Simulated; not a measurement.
# Bands of black phosphorene monolayer along high-symmetry lines

Black phosphorene monolayer, a = 4.442 Å and b = 3.295 Å in the plane. The plot shows bands calculated with the PBE functional (a plane-wave cutoff of 420 eV and 10 × 14 × 1 k-points). Zero is the top of the valence band.

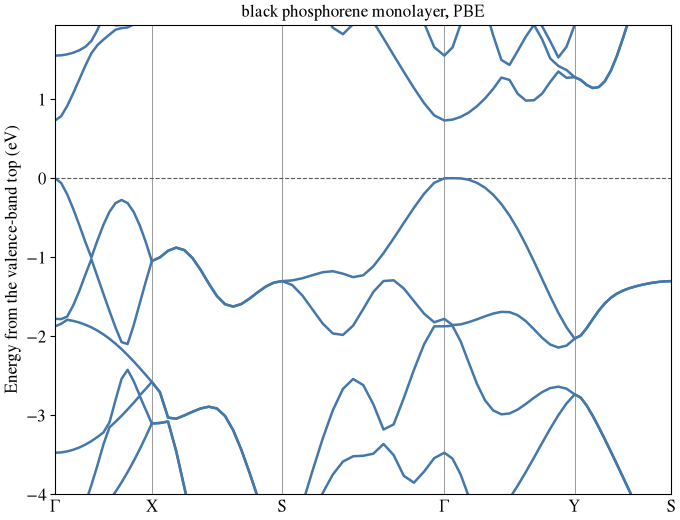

Along this path the valence-band top lies between Γ and Y (about 6 % of the way from Γ) and the conduction-band bottom at Γ. The gap is 0.73 eV, only 1 meV less than the smallest vertical one. Gaps from PBE tend to fall short of measured ones, often by a third or more.

| point | highest filled (eV) | lowest empty (eV) | difference (eV) |
| --- | --- | --- | --- |
| Γ | 0.00 | 0.73 | 0.73 |
| X | −1.05 | 2.08 | 3.13 |
| S | −1.30 | 2.39 | 3.70 |
| Y | −2.03 | 1.28 | 3.31 |

Some of these levels lie outside the frame of the plot.

Measured cost: 1.9 min on 2 threads of AMD EPYC 7R43 (Zen 3), shared host (SCF, bands and DOS, PBE-D3(BJ), P, 4 atoms, k-mesh 10×14×1, cutoff 420 eV).
